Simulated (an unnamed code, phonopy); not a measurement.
# SrBe (hypothetical): static energy against volume, fitted and tested on a withheld row

System: SrBe (hypothetical), 1 Sr and 1 Be in the cell, space group Pm-3m. From the study “Grüneisen parameters and expansion of SrBe (hypothetical, Pm-3m)”.

Method: DFT PBEsol, scalar-relativistic, plane waves, PAW (unnamed code). Settings shared by all rows: cutoff 420 eV.

Computed values, one withheld:

| volume (Å³/atom) | static energy (meV/atom) |
| --- | --- |
| 24.521 | 2.41 |
| 24.901 | ? |
| 25.28 | 0.00 |
| 25.659 | 0.51 |
| 26.038 | 2.07 |
| 26.544 | 5.69 |

Choose a law, fit it, and give the withheld static energy (volume = 24.901 Å³/atom).

**Law.** Energy against volume follows the Birch–Murnaghan form, which is a polynomial in the Eulerian strain: second order (which fixes B′ at 4), a parabola in t = (V/25.659)^(−2/3) − 1. In symbols, E = c0 + c1 t + c2 t², with static energy in meV/atom.

**Fit.** Least squares on 5 rows gives c0 = 0.51233, c1 = -107.787 and c2 = 5527.02.

| volume (Å³/atom) | t | computed | fit | computed − fit |
| --- | --- | --- | --- | --- |
| 24.521 | 0.030705 | 2.41 | 2.414 | -0.004 |
| 25.28 | 0.0099699 | 0.00 | -0.013 | 0.013 |
| 25.659 | 0 | 0.51 | 0.512 | -0.002 |
| 26.038 | -0.0097275 | 2.07 | 2.084 | -0.014 |
| 26.544 | -0.022353 | 5.69 | 5.683 | 0.007 |

The slope vanishes at t = 0.009751, so the minimum lies at V = 25.659 × (1 + t)^(−3/2) = 25.29 Å³/atom. There B = V d²E/dV² = (4/9)(1 + t)² (d²E/dt²) / V = 31.7 GPa.

**Prediction.** At volume = 24.901 Å³/atom, t = 0.020192, so the law predicts 0.589 meV/atom. The computed value is 0.61 meV/atom, 0.021 above the prediction. The row lies between fitted rows, so this is an interpolation. The miss is 2.2 times the rms residual of the fit, 0.009.

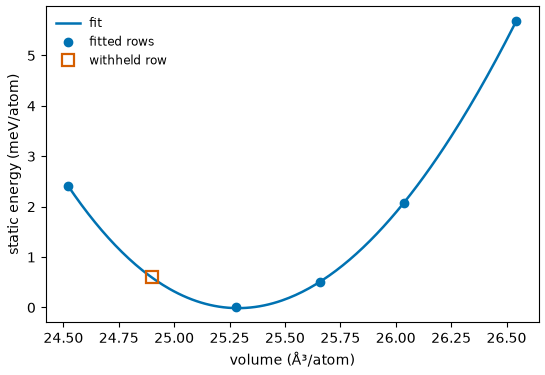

The rows, the fitted law and the withheld row.

Measured cost of this study's runs, whether or not they are used above (unnamed code, PBEsol, SrBe, 2 atoms, cutoff 420 eV), all on 4 threads of Arm Neoverse V2, shared host:

| run | k-mesh | q-mesh | runs | wall time |
| --- | --- | --- | --- | --- |
| SCF | 6×6×6 | – | 1 | 0.34 s |
| cell relaxation | 12×12×12 | – | 2 | 2.3 to 2.4 s each |
| DFPT phonons | 12×12×12 | 4×4×4 | 6 | 2.3 to 2.6 min each |
| SCF | 12×12×12 | – | 6 | 0.67 to 0.73 s each |

[Hosts, paths, dates, database ids (printed as entryN), source tags and the programs' standing remarks are cut or masked in the printed files.]

[A step with changed settings may run another functional than the one named; its input shows which.]
